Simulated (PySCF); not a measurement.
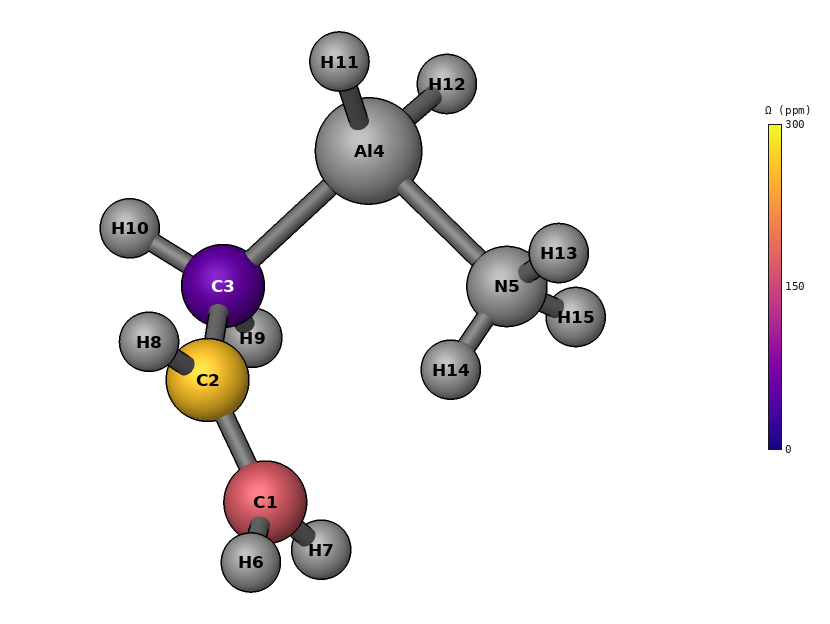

The C atoms are coloured by the span of their shielding tensor. The geometry was computed by an optimisation with PBE0-D3(BJ)/def2-SVP. No frequency run is at hand to confirm it as a minimum. Method: GIAO LDA/pcSseg-1 NMR shielding, non-relativistic, gas phase (PySCF 2.14.0). Principal shieldings σ11 ≤ σ22 ≤ σ33, span Ω = σ33 − σ11, skew κ = 3(σiso − σ22)/Ω.

Question: Which C atom has the most anisotropic shielding?

Answer: C2, with a span of 262 ppm.

Give the shielding tensors of the C atoms.

| atom | σ11 | σ22 | σ33 | σiso | Ω | κ |
| --- | --- | --- | --- | --- | --- | --- |
| C1 | −24.1 | 98.6 | 148.7 | 74.4 | 172.7 | −0.42 |
| C2 | −104.8 | 0.1 | 156.7 | 17.3 | 261.5 | 0.20 |
| C3 | 124.4 | 151.7 | 180.5 | 152.2 | 56.2 | 0.02 |

Shieldings and span in ppm.

Cost: the LDA/pcSseg-1 NMR shielding run behind this (15 atoms in its input) took 15 s of wall time on one thread of Arm Neoverse V1, with a peak memory of 0.71 GiB. The host was shared with other jobs.
